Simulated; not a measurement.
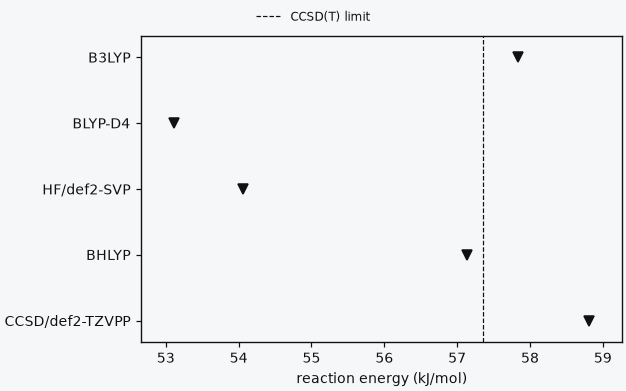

Electronic reaction energy of C₃H₉Al (C[CH2][AlH][CH3]) + SiH₄SO (O[SiH2]S) → CH₆OSSi (CS[SiH2]O) + C₂H₇Al (C[CH2][AlH2]) (SMILES in brackets) at several levels (functionals in def2-TZVPP unless a basis is named), isolated molecules at PBE0-D4 triple-zeta geometries, minima by their frequencies, no zero-point or thermal terms. The line is frozen-core CCSD(T) at the basis limit (MP2 extrapolated from triple and quadruple zeta, plus CCSD(T) less MP2 in a smaller set). No dispersion term is added to B3LYP and BHLYP. The distance of HF/def2-SVP and CCSD/def2-TZVPP to the limit includes basis error.

Q: What do zero-point energy and temperature add?

A: Zero-point change 1.7 kJ/mol; at 298.15 K and 1 bar the CCSD(T) limit plus thermal terms gives an enthalpy of reaction of 58.4 and a free energy of 61.4 kJ/mol (harmonic PBE0-D4 modes, ideal gas).

Q: Which level comes closest to the line (CCSD(T) limit), and which misses most?

A: Closest BHLYP (57.1 kJ/mol), against 57.3 kJ/mol; farthest BLYP-D4 (53.1 kJ/mol).

Note: one conformer of each flexible molecule.
